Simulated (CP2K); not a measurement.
# CH4FSi (SMILES [CH2][SiH2]F): UPBE-D3(0)/ccGRB-D (core potential, ngrids 5)

What is the energy difference between two shapes of CH4FSi at UPBE-D3(0)/ccGRB-D (core potential, ngrids 5)? 

Program for the calculation: CP2K 2026.2.

## Step 1: The system as given

The species is CH4FSi (7 atoms), meant as a doublet with charge 0. SMILES: `[CH2][SiH2]F`. Geometry: relaxed at PBE0-D4/def2-TZVP. This is one conformer, not always the lowest.

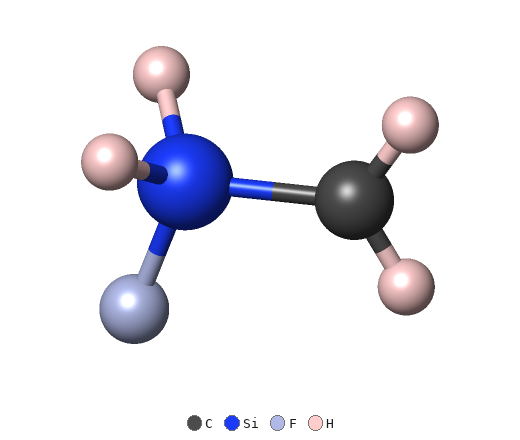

The structure, seen from a chosen angle (carbon dark grey, silicon blue, fluorine light blue, hydrogen pink).

## Step 2: The energy at UPBE-D3(0)/ccGRB-D (core potential, ngrids 5)

molecule.inp reads:

```
&GLOBAL
   PROJECT molecule
   RUN_TYPE ENERGY
   PRINT_LEVEL MEDIUM
&END GLOBAL

&FORCE_EVAL
   METHOD QS
   &DFT
      BASIS_SET_FILE_NAME BASIS_ccGRB_UZH
      POTENTIAL_FILE_NAME POTENTIAL_UZH
      CHARGE 0
      MULTIPLICITY 2
      UNRESTRICTED_KOHN_SHAM T
      &QS
         METHOD GAPW
         EPS_DEFAULT 1.0E-10
      &END QS
      &MGRID
         CUTOFF 320
         REL_CUTOFF 50
         NGRIDS 5
      &END MGRID
      &POISSON
         PERIODIC NONE
         POISSON_SOLVER MULTIPOLE
      &END POISSON
      &SCF
         SCF_GUESS ATOMIC
         EPS_SCF 1.0E-06
         MAX_SCF 150
         ADDED_MOS 10
         &DIAGONALIZATION
            ALGORITHM STANDARD
         &END DIAGONALIZATION
         &MIXING
            METHOD DIRECT_P_MIXING
            ALPHA 0.4
         &END MIXING
      &END SCF
      ! functional
      &XC
         &XC_FUNCTIONAL
            &GGA_X_PBE
            &END GGA_X_PBE
            &GGA_C_PBE
            &END GGA_C_PBE
         &END XC_FUNCTIONAL
         &VDW_POTENTIAL
            POTENTIAL_TYPE PAIR_POTENTIAL
            &PAIR_POTENTIAL
               TYPE DFTD3
               PARAMETER_FILE_NAME dftd3.dat
               REFERENCE_FUNCTIONAL PBE
               R_CUTOFF 15
            &END PAIR_POTENTIAL
         &END VDW_POTENTIAL
      &END XC
      &PRINT
         &MOMENTS
            PERIODIC F
            REFERENCE COM
            MAX_MOMENT 1
         &END MOMENTS
         &MO ON
            ENERGIES T
            OCCUPATION_NUMBERS T
            NDIGITS 6
            &EACH
               QS_SCF 0
            &END EACH
            ADD_LAST NUMERIC
         &END MO
         &HIRSHFELD OFF
         &END HIRSHFELD
      &END PRINT
   &END DFT
   ! atoms, cell and kinds
   &SUBSYS
      ! box in angstrom
      &CELL
         ABC [angstrom] 10.4 10.1 9.8
         PERIODIC NONE
      &END CELL
      &COORD
         C      4.169100     5.550500     3.925800
         Si     5.629600     5.112100     4.934100
         F      5.693600     3.519900     5.092100
         H      3.505000     4.803400     3.503100
         H      3.905000     6.580100     3.703700
         H      5.550900     5.700000     6.296900
         H      6.895000     5.551900     4.289900
      &END COORD
      &KIND C
         BASIS_SET ccGRB-D-q4
         POTENTIAL GTH-PBE0-q4
      &END KIND
      &KIND Si
         BASIS_SET ccGRB-D-q4
         POTENTIAL GTH-PBE0-q4
      &END KIND
      &KIND F
         BASIS_SET ccGRB-D-q7
         POTENTIAL GTH-PBE0-q7
      &END KIND
      &KIND H
         BASIS_SET ccGRB-D-q1
         POTENTIAL GTH-PBE0-q1
      &END KIND
   &END SUBSYS
&END FORCE_EVAL
```

Started as:

```console
$ OMP_NUM_THREADS=1 cp2k.psmp -i molecule.inp -o molecule.out
```

The log of the run:

```text
CP2K| version string:                                       CP2K version 2026.2
[...]
 GLOBAL| Method name                                                        CP2K
[...]
 GLOBAL| Run type                                                         ENERGY
[...]
 DFT| Spin unrestricted (spin-polarized) Kohn-Sham calculation               UKS
 DFT| Multiplicity                                                             2
[...]
 DFT| Charge                                                                   0
[...]
 FUNCTIONAL| GGA_X_PBE:
[...]
 FUNCTIONAL| GGA_C_PBE:
[...]
 QS| Method:                                                                GAPW
[...]
 QS| Density cutoff [a.u.]:                                                160.0
[...]
 QS| Relative density cutoff [a.u.]:                                        25.0
[...]
                             - Atoms:                                          7
[...]
                             - Spherical basis functions:                     59
[...]
 Number of electrons:                                                         10
[...]
     1 P_Mix/Diag. 0.40E+00    1.9     0.58103890       -35.8136142594 -3.58E+01
[...]
    15 DIIS/Diag.  0.12E-05    2.0     0.00000089       -36.1351249479 -6.62E-12
  *** SCF run converged in    15 steps ***
[...]
  Overlap energy of the core charge distribution:               0.00000083319202
  Self energy of the core charge distribution:                -94.61200451467671
  Core Hamiltonian energy:                                     26.49312301040195
  Hartree energy:                                              42.54514098805981
  Exchange-correlation energy:                                 -8.65963531160792
  Dispersion energy:                                           -0.00141723944888
[...]
  Ideal and single determinant S**2 :                    0.750000       0.753356
[...]
                     Mulliken Population Analysis
 #  Atom  Element  Kind  Atomic population (alpha,beta) Net charge  Spin moment
       1     C        1         2.566427     1.589627    -0.156054     0.976800
       2     Si       2         1.837963     1.825600     0.336438     0.012363
       3     F        3         3.614701     3.616916    -0.231618    -0.002215
       4     H        4         0.446327     0.472303     0.081370    -0.025976
       5     H        4         0.446413     0.472295     0.081291    -0.025882
       6     H        4         0.543754     0.511958    -0.055712     0.031797
       7     H        4         0.544414     0.511301    -0.055715     0.033113
 # Total charge and spin       10.000000     9.000000     0.000000     1.000000
[...]
  Dipole moment [Debye]
    X= -0.6062450E+00 Y=  0.1497472E+01 Z= -0.5148780E+00  Total=      1.6955985
 ENERGY| Total FORCE_EVAL ( QS ) energy [hartree]            -36.135124947883980
[...]
```

It took 32 s on 1 thread of Arm Neoverse V1, shared host; peak memory 0.91 GiB.

## Step 3: The distorted shape at the same level

run.inp reads:

```
&FORCE_EVAL
  METHOD QS
  &DFT
    BASIS_SET_FILE_NAME BASIS_ccGRB_UZH
    POTENTIAL_FILE_NAME POTENTIAL_UZH
    MULTIPLICITY 2
    SPIN_POLARIZED T
    ! Quickstep
    &QS
      METHOD GAPW
      EPS_DEFAULT 1.0E-10
    &END
    &MGRID
      CUTOFF 320
      REL_CUTOFF 50
      NGRIDS 5
    &END
    ! isolated system
    &POISSON
      PERIODIC NONE
      POISSON_SOLVER MULTIPOLE
    &END
    &SCF
      SCF_GUESS ATOMIC
      EPS_SCF 1.0E-06
      MAX_SCF 150
      ADDED_MOS 10
      &DIAGONALIZATION
        ALGORITHM STANDARD
      &END
      &MIXING
        METHOD DIRECT_P_MIXING
        ALPHA 0.4
      &END
    &END
    ! exchange and correlation
    &XC
      &XC_FUNCTIONAL
        &GGA_X_PBE
        &END
        &GGA_C_PBE
        &END
      &END
      &VDW_POTENTIAL
        POTENTIAL_TYPE PAIR_POTENTIAL
        &PAIR_POTENTIAL
          TYPE DFTD3
          PARAMETER_FILE_NAME dftd3.dat
          REFERENCE_FUNCTIONAL PBE
          R_CUTOFF 15
        &END
      &END
    &END
    ! extra output
    &PRINT
      &MOMENTS
        PERIODIC F
        REFERENCE COM
        MAX_MOMENT 1
      &END
      &MO ON
        ENERGIES T
        OCCUPATION_NUMBERS T
        NDIGITS 6
        &EACH
          QS_SCF 0
        &END
        ADD_LAST NUMERIC
      &END
      &HIRSHFELD OFF
      &END
    &END
  &END
  &SUBSYS
    &CELL
      ABC 10.3 9.9 9.7
      PERIODIC NONE
    &END
    &COORD
      C      4.006896     5.457066     3.818310
      Si     5.530280     5.187974     4.958454
      F      5.502194     3.498270     4.969135
      H      3.523225     4.798664     3.508517
      H      3.606131     6.401730     3.567585
      H      5.335966     5.698279     6.191483
      H      6.776775     5.421956     4.100677
    &END
    &KIND C
      BASIS_SET ccGRB-D-q4
      POTENTIAL GTH-PBE0-q4
    &END
    &KIND Si
      BASIS_SET ccGRB-D-q4
      POTENTIAL GTH-PBE0-q4
    &END
    &KIND F
      BASIS_SET ccGRB-D-q7
      POTENTIAL GTH-PBE0-q7
    &END
    &KIND H
      BASIS_SET ccGRB-D-q1
      POTENTIAL GTH-PBE0-q1
    &END
  &END
&END

&GLOBAL
  PROJECT run
  RUN_TYPE ENERGY
  PRINT_LEVEL MEDIUM
&END
```

Started as:

```console
$ OMP_NUM_THREADS=1 cp2k.psmp -i run.inp -o run.out
```

The log of the run, cut to the lines that bear on the results:

```text
CP2K| version string:                                       CP2K version 2026.2
[...]
 GLOBAL| Method name                                                        CP2K
[...]
 GLOBAL| Run type                                                         ENERGY
[...]
 DFT| Spin unrestricted (spin-polarized) Kohn-Sham calculation               UKS
 DFT| Multiplicity                                                             2
[...]
 DFT| Charge                                                                   0
[...]
 FUNCTIONAL| GGA_X_PBE:
[...]
 FUNCTIONAL| GGA_C_PBE:
[...]
 QS| Method:                                                                GAPW
[...]
 QS| Density cutoff [a.u.]:                                                160.0
[...]
 QS| Relative density cutoff [a.u.]:                                        25.0
[...]
                             - Atoms:                                          7
[...]
                             - Spherical basis functions:                     59
[...]
 Number of electrons:                                                         10
[...]
     1 P_Mix/Diag. 0.40E+00    1.8     0.57307237       -35.7165246095 -3.57E+01
[...]
    14 DIIS/Diag.  0.76E-06    1.8     0.00000092       -36.0541292298 -8.28E-11
  *** SCF run converged in    14 steps ***
[...]
  Overlap energy of the core charge distribution:               0.00007126359158
  Self energy of the core charge distribution:                -94.61200451467671
  Core Hamiltonian energy:                                     26.67172670071580
  Hartree energy:                                              42.46140189735477
  Exchange-correlation energy:                                 -8.70823981735664
  Dispersion energy:                                           -0.00145382258714
[...]
  Ideal and single determinant S**2 :                    0.750000       0.753221
[...]
                     Mulliken Population Analysis
 #  Atom  Element  Kind  Atomic population (alpha,beta) Net charge  Spin moment
       1     C        1         2.598343     1.599061    -0.197403     0.999282
       2     Si       2         1.805796     1.801336     0.392868     0.004461
[...]
  Dipole moment [Debye]
    X= -0.1328338E+00 Y=  0.2156512E+01 Z=  0.3913122E+00  Total=      2.1957491
 ENERGY| Total FORCE_EVAL ( QS ) energy [hartree]            -36.054129229769856
[...]
```

It took 27 s on 1 thread of Arm Neoverse V1, shared host; peak memory 0.84 GiB.

## Step 4: What came out

Level: UPBE-D3(0)/ccGRB-D (core potential, ngrids 5).

| quantity | value |
| --- | --- |
| first shape: total energy | -36.13512 Eh |
| first shape: dipole moment | 1.70 D |
| first shape: HOMO energy (highest over α and β) | -5.97 eV |
| first shape: LUMO energy (lowest over α and β) | -3.53 eV |
| first shape: dispersion energy | -3.72 kJ/mol |
| first shape: ⟨S²⟩ | 0.753 |
| distorted shape: total energy | -36.05413 Eh |
| distorted shape: dipole moment | 2.20 D |
| distorted shape: HOMO energy (highest over α and β) | -5.78 eV |
| distorted shape: LUMO energy (lowest over α and β) | -3.22 eV |
| distorted shape: dispersion energy | -3.82 kJ/mol |
| distorted shape: ⟨S²⟩ | 0.753 |
| energy change with the atoms displaced | 2.204 eV |

In words: With the atoms displaced the energy rises by 2.20 eV (213 kJ/mol). The first shape isn't relaxed at this level, so the change isn't measured from a minimum.
